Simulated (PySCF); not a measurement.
# C₆H₁₀O₂: a tour of settings

Which settings matter for C₆H₁₀O₂ (`CC/C=C\C(=O)OC`)?

Programs: PySCF 2.14.0, with density-fitted response routines of our own. Each step states its level of theory. These are calculated values for one molecule in the gas phase, unless marked as measured. Atoms are numbered from 0 throughout.

## 1. The starting structure

18 atoms, charge 0, multiplicity 1; geometry from: GFN2-xTB.

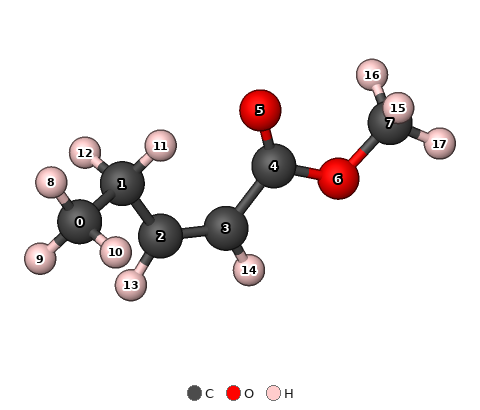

The starting geometry (carbon dark grey, oxygen red, hydrogen pink), atoms numbered.

## 2. Nuclear shieldings: OPBE/6-31G*

The job: settings as JSON, then the geometry in Å.

```
{"job": {"kind": "nmr", "xc": "OPBE", "basis": "6-31G*", "pop": true}, "charge": 0, "multiplicity": 1}
C     -3.017782    -0.536513    -0.634659
C     -1.832916     0.044471     0.132398
C     -0.929178     0.820898    -0.759299
C      0.402517     0.866453    -0.704563
C      1.240778     0.133494     0.253650
O      0.874879    -0.540072     1.187696
O      2.542907     0.306464    -0.048640
C      3.470648    -0.349713     0.798650
H     -3.674010    -1.078022     0.041681
H     -3.593090     0.252701    -1.114892
H     -2.672561    -1.226193    -1.401347
H     -1.274750    -0.743186     0.637061
H     -2.206126     0.724727     0.904898
H     -1.429817     1.402389    -1.525636
H      0.965555     1.462427    -1.407908
H      3.249155    -1.417883     0.851156
H      3.422418     0.065778     1.807721
H      4.452612    -0.181902     0.363712
```

Level: GIAO OPBE/6-31G* NMR shielding, non-relativistic, gas phase.

Started as:

```console
OMP_NUM_THREADS=1 python probes_run.py task.json out
```

This one command runs all jobs of the session in turn.

What it wrote:

```text
coarse grid: 14888 points
cycle   1  E = -384.8293863016  dE =  9.051e-01  |g| = 9.422e-01  |ddm| = 3.970e+00
cycle   2  E = -384.1395905472  dE =  6.898e-01  |g| = 2.014e+00  |ddm| = 2.617e+00
cycle   3  E = -384.9461470768  dE = -8.066e-01  |g| = 5.731e-01  |ddm| = 2.141e+00
cycle   4  E = -385.0158442314  dE = -6.970e-02  |g| = 1.330e-01  |ddm| = 5.521e-01
cycle   5  E = -385.0181935790  dE = -2.349e-03  |g| = 7.216e-02  |ddm| = 1.615e-01
cycle   6  E = -385.0193779751  dE = -1.184e-03  |g| = 1.629e-02  |ddm| = 7.797e-02
cycle   7  E = -385.0194203558  dE = -4.238e-05  |g| = 1.035e-02  |ddm| = 2.520e-02
cycle   8  E = -385.0194504451  dE = -3.009e-05  |g| = 1.733e-03  |ddm| = 1.025e-02
cycle   9  E = -385.0194511327  dE = -6.876e-07  |g| = 4.311e-04  |ddm| = 1.958e-03
final grid: 143384 points
cycle  10  E = -384.9146928754  dE =  2.546e-05  |g| = 3.252e-02  |ddm| = 5.894e-02
cycle  11  E = -384.9139835831  dE =  7.093e-04  |g| = 6.707e-02  |ddm| = 7.620e-02
cycle  12  E = -384.9148900780  dE = -9.065e-04  |g| = 8.609e-03  |ddm| = 5.537e-02
cycle  13  E = -384.9149057636  dE = -1.569e-05  |g| = 1.577e-03  |ddm| = 7.341e-03
cycle  14  E = -384.9149062825  dE = -5.189e-07  |g| = 4.155e-04  |ddm| = 1.629e-03
cycle  15  E = -384.9149063094  dE = -2.689e-08  |g| = 2.321e-04  |ddm| = 4.995e-04
cycle  16  E = -384.9149063239  dE = -1.451e-08  |g| = 3.928e-05  |ddm| = 2.515e-04
cycle  17  E = -384.9149063243  dE = -4.064e-10  |g| = 1.191e-05  |ddm| = 5.602e-05
converged SCF energy = -384.9149063243

GIAO shielding tensors (ppm)
atom      isotropic    diamagn.    paramagn.     s11        s22        s33       span
  0 C      180.140     247.794     -67.654    167.779    178.410    194.230     26.451
  1 C      170.392     250.088     -79.696    154.587    173.829    182.760     28.173
  2 C       51.643     253.978    -202.335    -47.200     45.009    157.120    204.320
  3 C       84.712     257.104    -172.392      4.339     94.261    155.535    151.196
  4 C       45.143     250.455    -205.312    -31.218     75.425     91.223    122.441
  5 O      -33.255     403.115    -436.370   -273.504   -152.096    325.835    599.339
  6 O      148.292     395.628    -247.335    -16.439    224.126    237.190    253.629
  7 C      145.173     244.007     -98.834    117.876    133.042    184.602     66.726
  8 H       31.223      29.186       2.038     26.832     29.222     37.616     10.784
  9 H       31.372      29.553       1.819     27.715     29.397     37.005      9.291
 10 H       31.444      29.738       1.707     27.622     29.916     36.795      9.173
 11 H       27.999      32.692      -4.692     21.187     27.949     34.862     13.675
 12 H       30.250      31.624      -1.374     25.601     29.562     35.586      9.985
 13 H       25.802      30.985      -5.182     23.351     24.473     29.583      6.232
 14 H       26.604      30.941      -4.337     24.009     25.600     30.203      6.194
 15 H       28.394      28.103       0.291     24.729     26.934     33.519      8.790
 16 H       28.651      27.746       0.905     24.987     26.755     34.210      9.223
 17 H       28.952      27.948       1.004     25.511     27.704     33.640      8.130
```

Wall time 36 s (1 thread of Intel Xeon Platinum 8488C, shared host); peak memory 0.65 GiB.

The references, computed at this level on geometries of the same kind, shield at (ppm): ¹H TMS 32.39, ¹³C TMS 196.2, ¹⁷O H2O 321.2. Their shielding less the atom's gives the shift. The references are single molecules in the gas phase, so shifts against H2O, NH3, PH3, H3PO4 or CFCl3 are not on the usual liquid scales and can be off by tens of ppm. Atoms listed in one row are averaged.

| atoms | environment | σ (ppm) | δ (ppm) |
| --- | --- | --- | --- |
| C4 | ester carbonyl carbon | 45.1 | 151.0 |
| C2 | β carbon of a C=C–C=O unit | 51.6 | 144.5 |
| C3 | α carbon of a C=C–C=O unit | 84.7 | 111.4 |
| C7 | methyl carbon bonded to O | 145.2 | 51.0 |
| C1 | allylic sp3 CH2 | 170.4 | 25.8 |
| C0 | methyl carbon | 180.1 | 16.0 |
| H13 | hydrogen on a β carbon of a C=C–C=O unit | 25.80 | 6.59 |
| H14 | hydrogen on an α carbon of a C=C–C=O unit | 26.60 | 5.79 |
| H15, H16, H17 | hydrogen on a methyl carbon bonded to O | 28.67 | 3.72 |
| H11, H12 | hydrogen on an allylic sp3 CH2 | 29.12 | 3.27 |
| H8, H9, H10 | hydrogen on a methyl carbon | 31.35 | 1.04 |
| O5 | ester carbonyl oxygen | -33.3 | 354.4 |
| O6 | ester alkoxy oxygen | 148.3 | 172.9 |

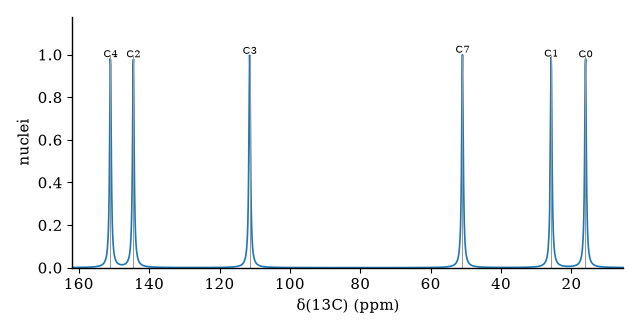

¹³C lines at the computed shifts, without couplings. Lines are broadened to a width of 0.54 ppm (Lorentzian).

Charges from the same density, by scheme (e):

| atoms | Mulliken | IAO | Hirshfeld | ESP fit |
| --- | --- | --- | --- | --- |
| C0 | -0.58 | -0.44 | -0.10 | -0.38 |
| C1 | -0.44 | -0.28 | -0.05 | 0.02 |
| C2 | -0.10 | -0.09 | -0.01 | 0.08 |
| C3 | -0.27 | -0.23 | -0.07 | -0.65 |
| C4 | 0.62 | 0.46 | 0.17 | 0.86 |
| O5 | -0.48 | -0.45 | -0.24 | -0.53 |
| O6 | -0.46 | -0.31 | -0.10 | -0.31 |
| C7 | -0.33 | -0.24 | -0.02 | -0.25 |

ESP fit charges:

C0 -0.38; C1 0.02; C2 0.08; C3 -0.65; C4 0.86; O5 -0.53; O6 -0.31; C7 -0.25; H8 0.11; H9 0.09; H10 0.11; H11 0.09; H12 0.05; H13 0.11; H14 0.21; H15 0.13; H16 0.12; H17 0.15

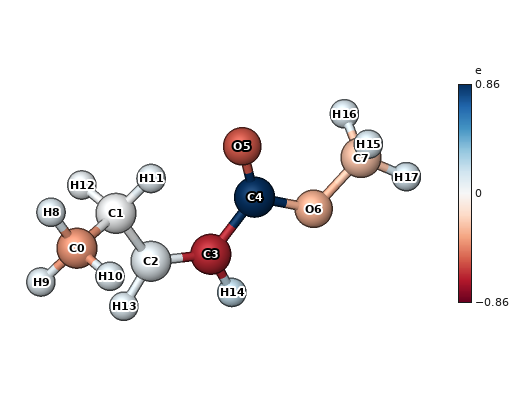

ESP fit charges, as colours on the atoms.

Mayer bond orders: C0–C1 0.98, C1–C2 1.02, C2–C3 1.83, C3–C4 1.05, C4–O5 1.76, C4–O6 1.00, O6–C7 0.89.

Orbitals, density, ELF and potential are computed afterwards from the orbital file.

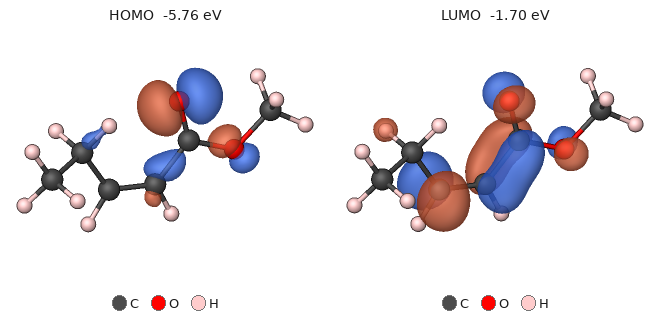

Frontier orbitals at OPBE/6-31G*; each surface holds 70 % of the orbital's density, blue and red mark the sign.

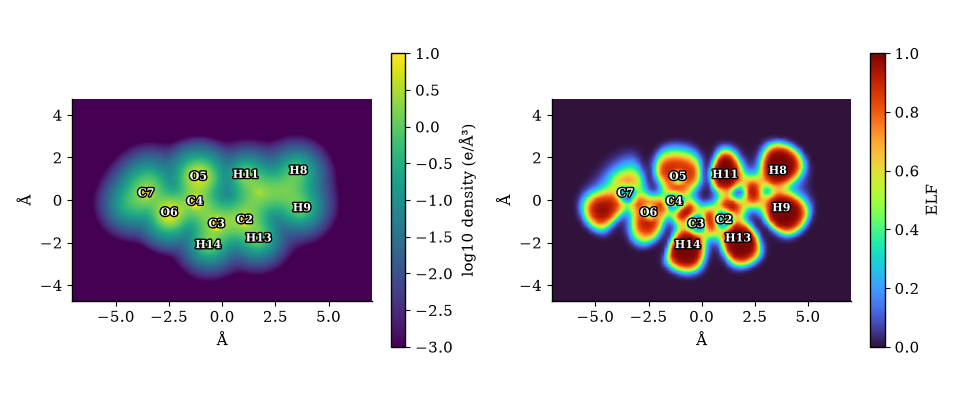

Density (left) and ELF (right) in a plane through or near 11 of the atoms.

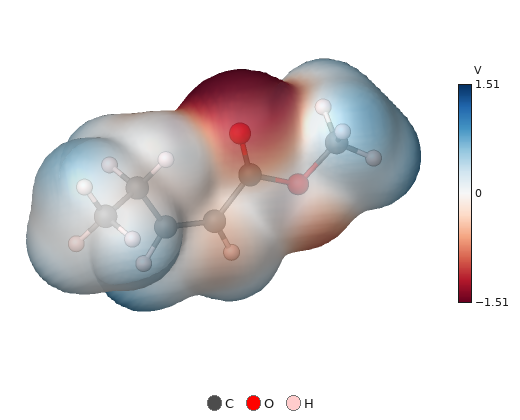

Electrostatic potential on the surface of density 0.002 e/bohr³; red is low, blue high. It runs from -1.51 V near O5 to 0.89 V near H17.

## 3. Nuclear shieldings: B97-D/pcSseg-1

Settings changed since step 2:

```diff
@@ -1,2 +1,2 @@
-{"job": {"kind": "nmr", "xc": "OPBE", "basis": "6-31G*", "pop": true}, "charge": 0, "multiplicity": 1}
+{"job": {"kind": "nmr", "xc": "B97-D", "basis": "pcSseg-1", "pop": true, "scf": {"aux": "def2-universal-jkfit"}}, "charge": 0, "multiplicity": 1}
 C     -3.017782    -0.536513    -0.634659
```

Level: GIAO B97-D/pcSseg-1 NMR shielding, non-relativistic, gas phase.

What it wrote:

```text
final grid: 143384 points
cycle   1  E = -384.5648653085  dE =  9.353e-01  |g| = 1.066e+00  |ddm| = 3.785e+00
cycle   2  E = -383.7211080604  dE =  8.438e-01  |g| = 2.247e+00  |ddm| = 2.786e+00
cycle   3  E = -384.7069890464  dE = -9.859e-01  |g| = 6.217e-01  |ddm| = 2.372e+00
cycle   4  E = -384.7839767276  dE = -7.699e-02  |g| = 1.661e-01  |ddm| = 5.199e-01
cycle   5  E = -384.7873520566  dE = -3.375e-03  |g| = 8.380e-02  |ddm| = 1.524e-01
cycle   6  E = -384.7889169547  dE = -1.565e-03  |g| = 1.826e-02  |ddm| = 7.900e-02
cycle   7  E = -384.7889632368  dE = -4.628e-05  |g| = 1.208e-02  |ddm| = 2.568e-02
cycle   8  E = -384.7890037682  dE = -4.053e-05  |g| = 2.016e-03  |ddm| = 1.145e-02
cycle   9  E = -384.7890046482  dE = -8.800e-07  |g| = 6.131e-04  |ddm| = 2.021e-03
cycle  10  E = -384.7890047352  dE = -8.696e-08  |g| = 9.108e-05  |ddm| = 6.441e-04
cycle  11  E = -384.7890047368  dE = -1.587e-09  |g| = 4.401e-05  |ddm| = 1.346e-04
cycle  12  E = -384.7890047372  dE = -4.326e-10  |g| = 7.321e-06  |ddm| = 4.614e-05
converged SCF energy = -384.7890047372

GIAO shielding tensors (ppm)
atom      isotropic    diamagn.    paramagn.     s11        s22        s33       span
  0 C      164.694     245.753     -81.059    150.992    162.061    181.029     30.037
  1 C      153.095     248.628     -95.532    135.288    157.676    166.322     31.033
  2 C       23.057     257.558    -234.501    -89.596     20.132    138.636    228.231
  3 C       61.592     255.016    -193.424    -28.405     76.270    136.911    165.316
  4 C       14.608     255.433    -240.825    -70.904     49.433     65.297    136.201
  5 O      -73.960     407.151    -481.111   -325.850   -204.665    308.634    634.483
  6 O      122.677     401.032    -278.356    -54.260    204.183    218.107    272.367
  7 C      127.956     241.754    -113.797     98.964    113.599    171.306     72.342
  8 H       30.534      27.836       2.698     26.322     28.377     36.902     10.580
  9 H       30.810      28.491       2.319     27.415     28.763     36.252      8.837
 10 H       30.911      30.273       0.639     27.272     29.310     36.152      8.880
 11 H       27.303      33.905      -6.601     20.764     26.948     34.198     13.434
 12 H       29.709      30.918      -1.209     25.207     28.933     34.987      9.780
 13 H       25.370      33.186      -7.816     22.595     24.237     29.280      6.685
 14 H       25.980      33.192      -7.212     23.230     24.864     29.844      6.613
 15 H       27.678      29.043      -1.365     24.162     25.950     32.922      8.759
 16 H       27.947      28.138      -0.190     24.387     25.809     33.646      9.259
 17 H       28.163      26.738       1.425     24.754     26.759     32.975      8.221
```

It took 36 s on 1 thread of Intel Xeon Platinum 8488C, shared host; peak memory 0.61 GiB.

This run: δ C4 167.2, C2 158.7, C3 120.2, C7 53.8, H13 6.48, H14 5.87 ppm.

## 4. Ultraviolet spectrum: BLYP/def2-SVPD

Settings changed since step 3:

```diff
@@ -1,2 +1,2 @@
-{"job": {"kind": "nmr", "xc": "B97-D", "basis": "pcSseg-1", "pop": true, "scf": {"aux": "def2-universal-jkfit"}}, "charge": 0, "multiplicity": 1}
+{"job": {"kind": "uv", "xc": "BLYP", "basis": "def2-SVPD", "nstates": 12, "ntriplets": 2, "tda": false, "scf": {"damp": 0.2}}, "charge": 0, "multiplicity": 1}
 C     -3.017782    -0.536513    -0.634659
```

With the program's defaults for keys left out, this is: TDDFT BLYP/def2-SVPD, vertical, gas phase, core orbitals frozen in the response.

What it wrote:

```text
damping 0.20 in the first 6 cycles
final grid: 143384 points
cycle   1  E = -384.4576092960  dE =  8.923e-01  |g| = 1.050e+00  |ddm| = 1.011e+01
cycle   2  E = -384.0889126037  dE =  3.687e-01  |g| = 1.716e+00  |ddm| = 4.307e+00
cycle   3  E = -383.6158787662  dE =  4.730e-01  |g| = 2.331e+00  |ddm| = 5.027e+00
cycle   4  E = -379.2607943253  dE =  4.355e+00  |g| = 3.871e+00  |ddm| = 1.824e+01
cycle   5  E = -358.6637706934  dE =  2.060e+01  |g| = 8.017e+00  |ddm| = 2.242e+01
cycle   6  E = -226.6634323409  dE =  1.320e+02  |g| = 1.913e+01  |ddm| = 1.101e+03
cycle   7  E = -101.1663706033  dE =  1.255e+02  |g| = 1.865e+01  |ddm| = 1.093e+03
cycle   8  E = -145.9562788255  dE = -4.479e+01  |g| = 2.122e+01  |ddm| = 4.294e+02
cycle   9  E = -298.9524254184  dE = -1.530e+02  |g| = 1.402e+01  |ddm| = 4.233e+02
cycle  10  E = -285.2656644207  dE =  1.369e+01  |g| = 1.116e+01  |ddm| = 1.352e+02
cycle  11  E = -309.2854429177  dE = -2.402e+01  |g| = 1.021e+01  |ddm| = 7.030e+01
cycle  12  E = -382.5241464280  dE = -7.324e+01  |g| = 3.043e+00  |ddm| = 2.636e+01
cycle  13  E = -367.6998301350  dE =  1.482e+01  |g| = 6.212e+00  |ddm| = 6.599e+01
cycle  14  E = -383.6775698300  dE = -1.598e+01  |g| = 2.003e+00  |ddm| = 6.550e+01
cycle  15  E = -384.2644851866  dE = -5.869e-01  |g| = 1.481e+00  |ddm| = 4.145e+00
cycle  16  E = -384.5617842844  dE = -2.973e-01  |g| = 6.537e-01  |ddm| = 2.194e+00
cycle  17  E = -384.6643194607  dE = -1.025e-01  |g| = 2.967e-01  |ddm| = 1.569e+00
cycle  18  E = -384.6857401805  dE = -2.142e-02  |g| = 1.061e-01  |ddm| = 9.452e-01
cycle  19  E = -384.6875831970  dE = -1.843e-03  |g| = 6.417e-02  |ddm| = 2.927e-01
cycle  20  E = -384.6885930036  dE = -1.010e-03  |g| = 2.245e-02  |ddm| = 1.358e-01
cycle  21  E = -384.6886892234  dE = -9.622e-05  |g| = 1.061e-02  |ddm| = 6.020e-02
cycle  22  E = -384.6887134209  dE = -2.420e-05  |g| = 2.474e-03  |ddm| = 2.647e-02
cycle  23  E = -384.6887150136  dE = -1.593e-06  |g| = 7.184e-04  |ddm| = 5.741e-03
cycle  24  E = -384.6887151317  dE = -1.180e-07  |g| = 1.924e-04  |ddm| = 2.110e-03
cycle  25  E = -384.6887151413  dE = -9.650e-09  |g| = 6.983e-05  |ddm| = 6.161e-04
cycle  26  E = -384.6887151424  dE = -1.053e-09  |g| = 3.364e-05  |ddm| = 1.949e-04
cycle  27  E = -384.6887151425  dE = -1.585e-10  |g| = 2.036e-05  |ddm| = 8.677e-05
converged SCF energy = -384.6887151425

Static polarisability (au): isotropic 87.478, principal 62.235 77.571 122.629

Singlet excitations
state   eV       nm        f      main configurations
  1   4.1855    296.2   0.00126   H->L 0.97
  2   5.5706    222.6   0.37665   H-1->L 0.60, H-2->L 0.31
  3   5.7408    216.0   0.04829   H-2->L 0.63, H-1->L 0.28
  4   6.2207    199.3   0.00250   H->L+1 0.99
  5   6.3386    195.6   0.01262   H-4->L 0.70, H-3->L 0.27
  6   6.3734    194.5   0.01522   H-3->L 0.69, H-4->L 0.28
  7   6.4902    191.0   0.01343   H->L+2 0.97
  8   6.5086    190.5   0.00084   H-5->L 0.97
  9   6.6420    186.7   0.00967   H-1->L+1 0.99
 10   6.9059    179.5   0.00331   H->L+3 0.98
 11   6.9109    179.4   0.00454   H-1->L+2 0.94
 12   7.0696    175.4   0.02761   H-6->L 0.87

Triplet excitations (Tamm-Dancoff, eV): 3.7701 3.9555
```

Run time: 1.8 min. Hardware: 1 thread of Intel Xeon Platinum 8488C, shared host; peak memory 0.74 GiB.

Frontier orbitals and where they lie:

| orbital | eV | atoms |
| --- | --- | --- |
| HOMO−3 | -8.29 | C0 24 %, C1 22 %, H10 8 % |
| HOMO−2 | -7.14 | O6 45 %, O5 29 %, C7 9 % |
| HOMO−1 | -6.53 | C3 33 %, C2 27 %, O5 9 % |
| HOMO | -6.10 | O5 60 %, O6 10 %, C3 8 % |
| LUMO | -2.04 | C2 28 %, C4 17 %, C3 17 % |
| LUMO+1 | 0.09 | C7 16 %, C4 10 %, C0 9 % |
| LUMO+2 | 0.37 | C0 16 %, C7 16 %, H9 8 % |

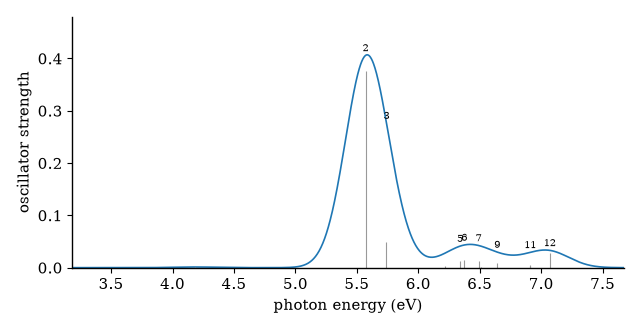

Absorption spectrum from the 12 singlet states computed; above the last one it falls off for lack of states. Lines are broadened to a width of 0.40 eV (Gaussian).

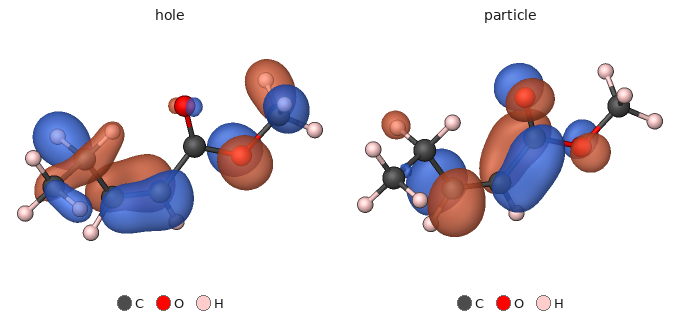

Leading natural transition orbitals of singlet state 2: the electron leaves the hole (left) for the particle orbital (right).

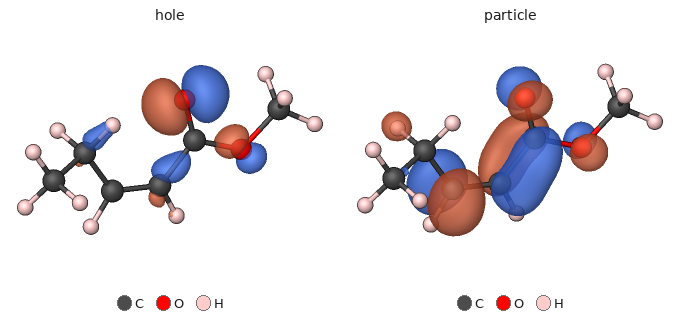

Leading natural transition orbitals of singlet state 1: the electron leaves the hole (left) for the particle orbital (right).

Ground-state properties from the same run:

| property | computed |
| --- | --- |
| dipole moment (D) | 1.13 |
| polarisability (Å³) | 12.96 |
| HOMO–LUMO gap (eV) | 4.06 |
| −ε(HOMO) (eV) | 6.10 |

(Part 1 of 3 ends here.)
